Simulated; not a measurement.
Run report: ThIr$_{2}$, single-point calculation

ThIr$_{2}$ (Fd-3m, 6 atoms in the cell), computed with DFT PBEsol, scalar-relativistic, plane waves, PAW, no spin polarisation.

It belongs to a series of runs on one base structure; here: volume 18.406 Å³/atom.

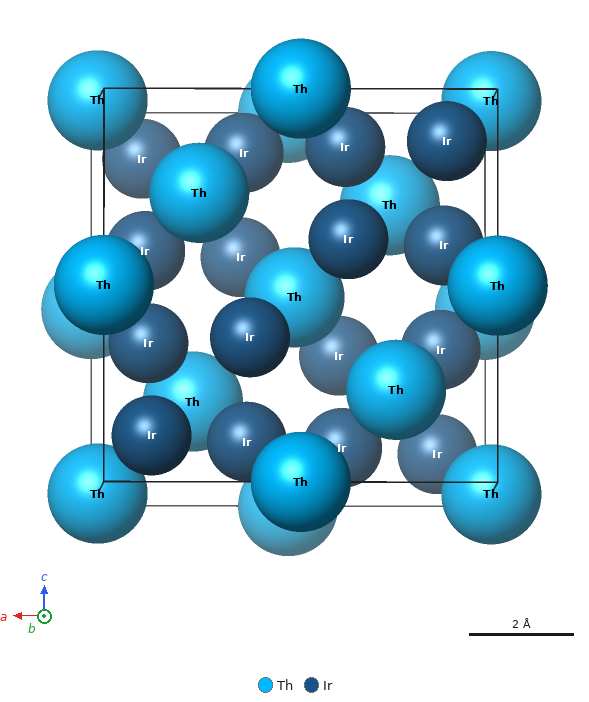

The structure as given in the input (spheres-only view of the cell 4 times as large as that of the calculation, set on its symmetry axes, seen at an oblique angle).

## Summary

| quantity | value |
| --- | --- |
| outcome | converged |
| space group (tolerance 0.01 Å) | Fd-3m (227) |
| electrons treated | 92 |
| free energy | −73313.1724 eV |
| Fermi energy | 22.073 eV |
| gap on the k-point mesh | none (metallic) |
| pressure | 0.01 GPa |
| largest force (length of the vector) | under 0.001 eV/Å |
| hardware | 4 threads of AMD EPYC (Zen 5), 32 GiB of memory available, shared host |
| wall time | 1.6 s (CPU time 5.4 s) |
| peak memory | 0.61 GiB |

Spin–orbit coupling is left out, which matters for Ir and Th.

## Input
```yaml
crystal:
  lattice:
    - [0.0, 3.8079444042, 3.8079444042]
    - [3.8079444042, 0.0, 3.8079444042]
    - [3.8079444042, 3.8079444042, 0.0]
  atoms:
    - { symbol: Th, position: [0.75, 0.75, 0.75] }
    - { symbol: Th, position: [0.5, 0.5, 0.5] }
    - { symbol: Ir, position: [0.125, 0.125, 0.125] }
    - { symbol: Ir, position: [0.625, 0.125, 0.125] }
    - { symbol: Ir, position: [0.125, 0.625, 0.125] }
    - { symbol: Ir, position: [0.125, 0.125, 0.625] }
basis:
  ecutwfc: 420
  ecutrho_ratio: 4
kpoints:
  mp_grid: { grid: [8, 8, 8] }
hamiltonian:
  xc: pbesol
scf:
  occupations: { method: gaussian, width: 0.05 }
output:
  forces: true
  stress: true
  eigenvalues: true
```

Run as:
```bash
dft run input.yaml --threads 4 --pin off --max-ram 8192MiB --backend cpu --events-out ev --progress --plain --runs-dir out
```

## What the program printed
```
Engine: dft, x86_64-unknown-linux-gnu
Pseudopotentials: kind: paw
Pseudopotential: Th, paw, valence charge 12, recommended cutoff 420 eV (normal), Th.paw
Pseudopotential: Ir, paw, valence charge 17, recommended cutoff 420 eV (normal), Ir.paw
Functional definition: PBEsol
  exchange = pbesol_x
  correlation = pbesol_c
Crystal: 6 atoms, lattice volume = 110.434 Å³
Basis set: ecut = 420 eV, 2109 PW (Γ), exchange–correlation on 72×72×72 points (8 copies of the dense FFT grid, shifted against one another)
Bands: 56, of which v1, the nominal top of the filled ones, is band 46 counted from 1 (45 counted from 0)
Symmetry: 48 space group operations
Space group: Fd-3m (ITA 227), of the structure as read, at distance tolerance 4.8e-5 Å
k-points: 29 of 512
Non-local potential: Th, projectors of the file, l = 0: 3, l = 1: 2, l = 2: 2, l = 3: 3
Non-local potential: Ir, projectors of the file, l = 0: 3, l = 1: 2, l = 2: 2, l = 3: 1
PAW form: soft (Blöchl's): semilocal exchange-correlation on the pseudo side does not see the compensation charge
PAW frozen core: Th, regenerated for the run's functional, and the local potential with it (the file was generated under x = pbe(κ = 0.804, μ = 0.2195149727645171), c = pbe(β = 0.06672455060314922))
PAW frozen core: Ir, regenerated for the run's functional, and the local potential with it (the file was generated under x = pbe(κ = 0.804, μ = 0.2195149727645171), c = pbe(β = 0.06672455060314922))
PAW one-centre angular grid: Th, 590 points (default); XC on 64 Gauss nodes
PAW one-centre angular grid: Ir, 590 points (default); XC on 64 Gauss nodes
Initial density: superposition of atomic densities (neutral atoms: chi_scale 0, normalization atom), corrected by the library's trained network
Initial wavefunctions: pseudopotential atomic-orbital guess
Functional: x = pbesol(κ = 0.804, μ = 0.12345679012345678), c = pbesol(β = 0.046)
SCF iter   1: F=—  HF=-73313.184657 eV  |F-HF|=—  |Δ(HF+E_count)|=         —  Δρ=8.00e-3  dr2=9.83e-2  ethr=1.77e-3  ⟨swp⟩=6.8  Hψ=5804  notcnv=0  defer=6
preconditioner: auto → Kerker (q_TF=auto, 2.647 Å⁻¹)  [metal: Δε(μ)=0.030 eV  Ē_g=7.897 eV  σ=0.050 eV  W_gap=0.32  n_scr=26 (ndim 8)  ℏωp=26.4 eV  f_vac=0.000  D(μ)=5.75/eV (n_scr^D=58)]
SCF iter   2: F=—  HF=-73313.174557 eV  |F-HF|=—  |Δ(HF+E_count)|=   1.01e-2  Δρ=3.68e-3  dr2=1.66e-2  ethr=1.07e-4  ⟨swp⟩=1.5  Hψ=1944  notcnv=0  defer=23
SCF iter   3: F=—  HF=-73313.172444 eV  |F-HF|=—  |Δ(HF+E_count)|=   2.11e-3  Δρ=6.33e-4  dr2=6.01e-4  ethr=1.80e-5  ⟨swp⟩=2.0  Hψ=2137  notcnv=0  defer=23
SCF iter   4: F=—  HF=-73313.172420 eV  |F-HF|=—  |Δ(HF+E_count)|=   2.41e-5  Δρ=3.28e-4  dr2=1.61e-4  ethr=6.53e-7  ⟨swp⟩=2.0  Hψ=2170  notcnv=0  defer=23
SCF iter   5: F=—  HF=-73313.172397 eV  |F-HF|=—  |Δ(HF+E_count)|=   2.26e-5  Δρ=9.04e-5  dr2=1.17e-5  ethr=1.75e-7  ⟨swp⟩=2.4  Hψ=2057  notcnv=0  defer=23
SCF iter   6: F=—  HF=-73313.172378 eV  |F-HF|=—  |Δ(HF+E_count)|=   1.88e-5  Δρ=8.28e-6  dr2=7.44e-8  ethr=1.09e-10  ⟨swp⟩=10.2  Hψ=8124  notcnv=0
SCF iter   7: F=-73313.172378 eV  HF=-73313.172378 eV  |F-HF|=3.20e-10  |Δ(HF+E_count)|=   1.60e-8  Δρ=9.19e-7  dr2=9.49e-10  ethr=8.08e-11  ⟨swp⟩=2.0  Hψ=4825  notcnv=0
SCF 1 converged in 7 iterations: F = -73313.172378 eV  dr2 = 9.49e-10
  greatest PAW one-centre occupation: 1.000 electrons in one spin orbital (limit 2), on the Ir atom at site 5 (counted from 0), in its partial waves of l = 0
```

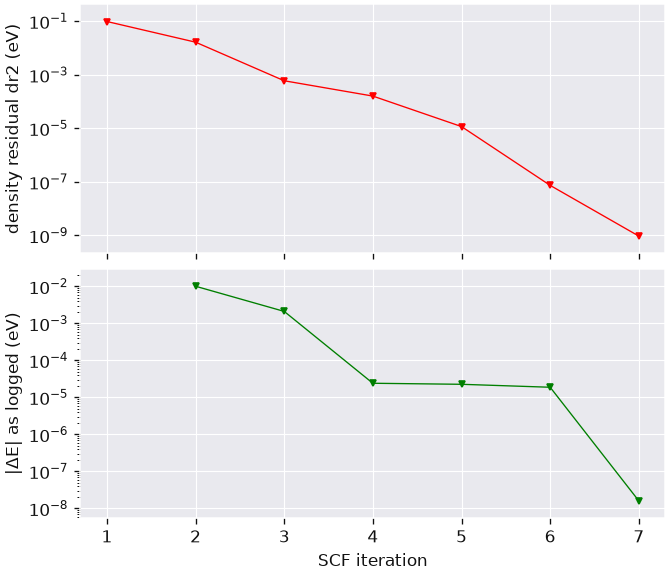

Convergence of the self-consistent field: density residual dr2 and size of the energy change against the SCF iteration. The residual falls at every step.

```
SCF converged after 7 iterations
Free energy (F): -73313.172378 eV
Harris-Foulkes:  -73313.172378 eV  (|F-HF|=3.20e-10)
Internal energy: -73313.163917 eV  (E = F + TS)
E sigma→0 (E₀):  -73313.168147 eV
Entropy (-TS):   -0.008462 eV (-1.410 meV/atom)
Fermi energy:    22.073152 eV
--- Per-component energies (eV) ---
  E_band       = -384.874240
  E_kinetic    = 2954.258819
  E_local      = -6608.061667  (includes V_loc(G=0)·N_el)
  E_nonlocal   = 628.410502
  E_hartree    = 2618.898199
  E_xc         = -1842.675323
  E_vxc        = -1560.817901  (∫ρ·V_xc dr)
  E_paw        = -60105.250046  (= ΣΔE_a)
  E_vpaw       = -1036.460518  (= ΣTr[D̂ρ^β])
  E_aug_tail   = 0.000206  (compensation charges beyond the density's cutoff)
  E_ewald      = -10960.080403
  E_core_change = 1.335796  (= ΣΔE_core)
  E_smearing   = -0.008462  (= −TS)
  E_closure    = 0.000000  (closes the sum)
  Σ components = -73313.172378   (vs F -73313.172378, Δ=0.00e0)
--- Forces (eV/Å), atoms counted from 1 ---
  atom   1  Th    -0.00000000    -0.00000000     0.00000000
  atom   2  Th    -0.00000000    -0.00000000     0.00000000
  atom   3  Ir     0.00000000    -0.00000000     0.00000000
  atom   4  Ir     0.00000000     0.00000000     0.00000000
  atom   5  Ir     0.00000000     0.00000000     0.00000000
  atom   6  Ir     0.00000000    -0.00000000    -0.00000000
  max |Σ_I F_I| component: 3.70e-17 eV/Å
--- Stress (GPa, compression-positive) ---
        0.005489      -0.000000      -0.000000
        0.000000       0.005489      -0.000000
        0.000000      -0.000000       0.005489
  P = ⅓ Tr σ = 0.0055 GPa (0.055 kbar)
--- Band table (eV; the first three rows and the last of 29) ---
  k-point 0: bands = ["-69.9833", "-69.9335", "-69.9335", "-69.9335", "-27.4246", "-27.0006", "-27.0006", "-27.0006", "-26.8456", "-26.8456", "-26.6119", "-26.6119", "-26.6119", "-26.5943", "-26.5943", "-26.5943", "-17.1562", "-16.7615", "4.1391", "4.1391", "4.1391", "5.3971", "5.3971", "5.3971", "13.1117", "15.8044", "15.9266", "15.9266", "15.9266", "17.5173", "17.5173", "18.6828", "18.6828", "18.6828", "20.2066", "20.2066", "20.6017", "20.6017", "20.6017", "20.9810", "20.9810", "20.9810", "21.1149", "21.1149", "22.4470", "22.4470", "22.4470", "22.4566", "23.6794", "23.7774", "23.7774", "23.7774", "24.0465", "24.0465", "24.0465", "24.1595"]
  k-point 1: bands = ["-69.9819", "-69.9350", "-69.9335", "-69.9335", "-27.4074", "-26.9981", "-26.9930", "-26.9930", "-26.8415", "-26.8415", "-26.6335", "-26.6175", "-26.6175", "-26.6008", "-26.6008", "-26.5943", "-17.1444", "-16.7732", "4.1269", "4.1269", "4.1537", "5.3566", "5.4177", "5.4177", "13.3268", "15.9189", "16.0128", "16.0128", "16.0952", "17.5696", "17.5696", "18.4569", "18.4931", "18.4931", "20.1348", "20.1348", "20.4342", "20.7317", "20.7317", "20.9109", "20.9682", "20.9682", "21.2006", "21.2006", "21.7565", "22.0901", "22.1680", "22.1680", "23.6649", "23.6649", "23.7810", "23.9053", "24.0482", "24.1018", "24.1018", "24.3557"]
  k-point 2: bands = ["-69.9781", "-69.9388", "-69.9335", "-69.9335", "-27.3627", "-26.9893", "-26.9747", "-26.9747", "-26.8271", "-26.8271", "-26.6918", "-26.6471", "-26.6471", "-26.6052", "-26.6052", "-26.5943", "-17.1125", "-16.8044", "4.0995", "4.0995", "4.1434", "5.3278", "5.4649", "5.4649", "13.8773", "16.0875", "16.2297", "16.2297", "16.6738", "17.7346", "17.7346", "17.9063", "18.2205", "18.2205", "19.8804", "20.0191", "20.0191", "20.3273", "20.3273", "20.4502", "20.7595", "20.9318", "20.9318", "21.4095", "21.4095", "21.8042", "22.0464", "22.0464", "23.5740", "23.5740", "23.7975", "24.0420", "24.2248", "24.2590", "24.2590", "24.4497"]
  k-point 28: bands = ["-69.9585", "-69.9585", "-69.9336", "-69.9336", "-27.1363", "-27.1363", "-26.8840", "-26.8840", "-26.7983", "-26.7983", "-26.7587", "-26.7587", "-26.6558", "-26.6558", "-26.6484", "-26.6484", "-16.9575", "-16.9575", "3.8555", "3.8555", "4.7611", "4.7611", "5.7305", "5.7305", "15.8685", "15.8685", "17.2509", "17.2509", "17.4403", "17.4403", "17.7101", "17.7101", "18.5005", "18.5005", "18.5922", "18.5922", "19.1042", "19.1042", "19.1699", "19.1699", "20.5254", "20.5254", "20.5548", "20.5548", "21.6632", "21.6632", "22.7340", "22.7340", "23.6030", "23.6030", "23.7826", "23.7826", "24.4319", "24.4319", "24.4896", "24.4896"]
```

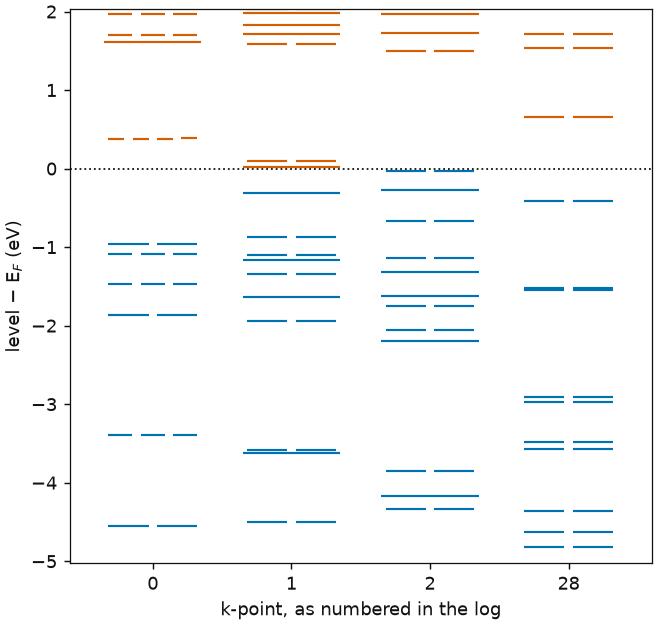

Kohn–Sham levels near the Fermi level (dotted) at the few k-points that the log prints; levels within 0.02 eV of each other stand side by side. The system is metallic on the full mesh.
